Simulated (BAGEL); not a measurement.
# C4H4F+ (SMILES FC[c+]1cc1): HF/6-31G(d) (density fitting with qzvpp-jkfit, spherical functions)

What is the energy change on altering one bond length of C4H4F+ at HF/6-31G* (density fitting with qzvpp-jkfit, spherical functions)? 

The calculation is run with BAGEL 1.2.2.

6 further runs of the same task are left out: 6 that didn't finish. Runs told in other sessions of the task aren't counted.

### 1 The structure to begin with

C4H4F+: 9 atoms, total charge +1, spin state singlet. SMILES: `FC[c+]1cc1`. The shape is that of a GFN2-xTB optimisation. This is one conformer, not always the lowest.

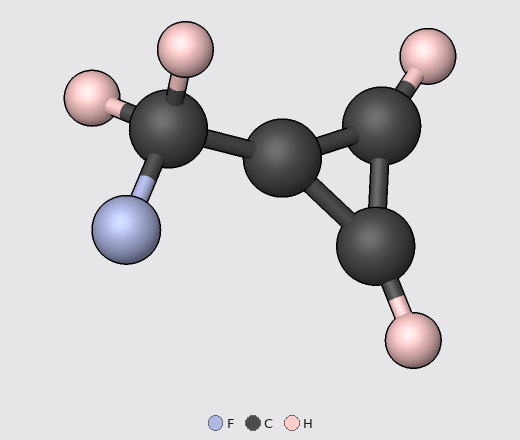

The structure, seen from a chosen angle (fluorine light blue, carbon dark grey, hydrogen pink).

### 2 The energy at HF/6-31G(d) (density fitting with qzvpp-jkfit, spherical functions)

Contents of input.json:

```json
{ "bagel" : [

{
  "title" : "molecule",
  "basis" : "6-31gs.json",
  "df_basis" : "qzvpp-jkfit",
  "angstrom" : true,
  "geometry" : [
    { "atom" : "F", "xyz" : [    0.171670,    2.069350,   -0.675800 ] },
    { "atom" : "C", "xyz" : [    0.566300,    0.794510,   -0.882190 ] },
    { "atom" : "C", "xyz" : [   -0.031910,   -0.110430,    0.062150 ] },
    { "atom" : "C", "xyz" : [   -0.233110,   -1.378260,    0.600920 ] },
    { "atom" : "C", "xyz" : [   -0.876400,   -0.311270,    1.155860 ] },
    { "atom" : "H", "xyz" : [    1.669520,    0.754920,   -0.811570 ] },
    { "atom" : "H", "xyz" : [    0.298440,    0.508720,   -1.916950 ] },
    { "atom" : "H", "xyz" : [   -0.023350,   -2.427940,    0.579900 ] },
    { "atom" : "H", "xyz" : [   -1.541150,    0.100410,    1.887700 ] }
  ]
},
{
  "title" : "hf",
  "charge" : 1
},
{
  "title" : "print",
  "file" : "orbitals.molden",
  "orbitals" : true
}

]}
```

The basis set 6-31G* is read from a file made from the Basis Set Exchange's data (not shown).

Command:

```sh
BAGEL_NUM_THREADS=1 BAGEL input.json > input.out
```

The program printed:

```text
* using 1 threads per process

  ===============================================================
  ===============================================================

  *** Geometry ***

  { "atom" : "F", "xyz" : [      0.324409,      3.910505,     -1.277077 ] },
  { "atom" : "C", "xyz" : [      1.070152,      1.501406,     -1.667097 ] },
  { "atom" : "C", "xyz" : [     -0.060301,     -0.208682,      0.117446 ] },
  { "atom" : "C", "xyz" : [     -0.440514,     -2.604534,      1.135574 ] },
  { "atom" : "C", "xyz" : [     -1.656156,     -0.588215,      2.184259 ] },
  { "atom" : "H", "xyz" : [      3.154936,      1.426592,     -1.533645 ] },
  { "atom" : "H", "xyz" : [      0.563970,      0.961341,     -3.622510 ] },
  { "atom" : "H", "xyz" : [     -0.044125,     -4.588142,      1.095852 ] },
  { "atom" : "H", "xyz" : [     -2.912351,      0.189747,      3.567236 ] },

  Number of auxiliary basis functions:      449

  Since a DF basis is specified, we compute 2- and 3-index integrals:
    o Being stored without compression. Storage requirement is 0.022 GB

  Number of basis functions:       78
  Number of electrons      :       37

    * METHOD: MOLECULE                             0.33

  *** RHF ***

  === Nuclear Repulsion ===
   152.4636670660

      * DIIS with orbital gradients will be used.

  === RHF iteration (6-31gs.json) ===
      0       -252.74589255          0.01686857           0.07
      1       -252.85658472          0.00876514           0.07
      2       -252.88698670          0.00208610           0.07
      3       -252.88926943          0.00032015           0.07
      4       -252.88931869          0.00011516           0.07
      5       -252.88932792          0.00002732           0.07
      6       -252.88932877          0.00000795           0.07
      7       -252.88932883          0.00000329           0.07
      8       -252.88932884          0.00000112           0.07
      9       -252.88932884          0.00000043           0.07
     10       -252.88932884          0.00000014           0.07
     11       -252.88932884          0.00000003           0.07
     12       -252.88932884          0.00000001           0.07
     13       -252.88932884          0.00000001           0.07
    * SCF iteration converged.

    * Permanent dipole moment:
           (    0.244969,     2.100382,    -0.774221) a.u.

    * METHOD: HF                                   1.11

    * METHOD: PRINT                                0.02

  ===============================================================
```

It took 1.6 s on 1 thread of Arm Neoverse N1, shared host; peak memory 0.1 GiB.

### 3 The distorted shape

Contents of calc.json:

```json
{ "bagel" : [

{
  "title" : "molecule",
  "basis" : "6-31gs.json",
  "df_basis" : "qzvpp-jkfit",
  "angstrom" : true,
  "geometry" : [
    { "atom" : "F", "xyz" : [       0.053282,       2.451798,      -0.613884 ] },
    { "atom" : "C", "xyz" : [       0.566300,       0.794510,      -0.882190 ] },
    { "atom" : "C", "xyz" : [      -0.031910,      -0.110430,       0.062150 ] },
    { "atom" : "C", "xyz" : [      -0.233110,      -1.378260,       0.600920 ] },
    { "atom" : "C", "xyz" : [      -0.876400,      -0.311270,       1.155860 ] },
    { "atom" : "H", "xyz" : [       1.669520,       0.754920,      -0.811570 ] },
    { "atom" : "H", "xyz" : [       0.298440,       0.508720,      -1.916950 ] },
    { "atom" : "H", "xyz" : [      -0.023350,      -2.427940,       0.579900 ] },
    { "atom" : "H", "xyz" : [      -1.541150,       0.100410,       1.887700 ] }
  ]
},

{ "title" : "hf", "charge" : 1 },

{ "title" : "print", "file" : "orbitals.molden", "orbitals" : true }

]}
```

The basis set 6-31G* is read from a file made from the Basis Set Exchange's data (not shown).

Command:

```sh
BAGEL_NUM_THREADS=1 BAGEL calc.json > calc.out
```

The program printed:

```text
* using 1 threads per process

  ===============================================================
  ===============================================================

  *** Geometry ***

  { "atom" : "F", "xyz" : [      0.100688,      4.633227,     -1.160073 ] },
  { "atom" : "C", "xyz" : [      1.070152,      1.501406,     -1.667097 ] },
  { "atom" : "C", "xyz" : [     -0.060301,     -0.208682,      0.117446 ] },
  { "atom" : "C", "xyz" : [     -0.440514,     -2.604534,      1.135574 ] },
  { "atom" : "C", "xyz" : [     -1.656156,     -0.588215,      2.184259 ] },
  { "atom" : "H", "xyz" : [      3.154936,      1.426592,     -1.533645 ] },
  { "atom" : "H", "xyz" : [      0.563970,      0.961341,     -3.622510 ] },
  { "atom" : "H", "xyz" : [     -0.044125,     -4.588142,      1.095852 ] },
  { "atom" : "H", "xyz" : [     -2.912351,      0.189747,      3.567236 ] },

  Number of auxiliary basis functions:      449

  Since a DF basis is specified, we compute 2- and 3-index integrals:
    o Being stored without compression. Storage requirement is 0.022 GB

  Number of basis functions:       78
  Number of electrons      :       37

    * METHOD: MOLECULE                             0.33

  *** RHF ***

  === Nuclear Repulsion ===
   143.9207686627

      * DIIS with orbital gradients will be used.

  === RHF iteration (6-31gs.json) ===
      0       -252.57183350          0.02039837           0.07
      1       -252.69629817          0.01586740           0.07
      2       -252.80958584          0.00265559           0.07
      3       -252.81412566          0.00067821           0.07
      4       -252.81438419          0.00021961           0.07
      5       -252.81443554          0.00007610           0.07
      6       -252.81444227          0.00003283           0.07
      7       -252.81444333          0.00000758           0.07
      8       -252.81444341          0.00000263           0.07
      9       -252.81444341          0.00000121           0.07
     10       -252.81444341          0.00000030           0.07
     11       -252.81444341          0.00000015           0.07
     12       -252.81444341          0.00000006           0.07
     13       -252.81444341          0.00000002           0.07
     14       -252.81444341          0.00000001           0.07
    * SCF iteration converged.

    * Permanent dipole moment:
           (    0.089467,     2.838177,    -0.745472) a.u.

    * METHOD: HF                                   1.18

    * METHOD: PRINT                                0.02

  ===============================================================
```

Run time: 1.7 s. Hardware: 1 thread of Arm Neoverse N1, shared host; peak memory 0.1 GiB.

### 4 Outcome

At HF/6-31G* (density fitting with qzvpp-jkfit, spherical functions):

| quantity | value |
| --- | --- |
| first shape: total energy | -252.88933 Eh |
| first shape: HOMO energy | -19.05 eV |
| first shape: LUMO energy | -2.93 eV |
| first shape: HOMO–LUMO gap | 16.12 eV |
| distorted shape: total energy | -252.81444 Eh |
| distorted shape: HOMO energy | -19.49 eV |
| distorted shape: LUMO energy | -3.23 eV |
| distorted shape: HOMO–LUMO gap | 16.26 eV |
| energy change with the F1–C2 bond stretched from 1.350 to 1.755 Å | 2.038 eV |

What this shows: With the F1–C2 bond stretched from 1.350 to 1.755 Å the energy rises by 2.04 eV (197 kJ/mol). The first shape isn't relaxed at this level, so the change isn't measured from a minimum.
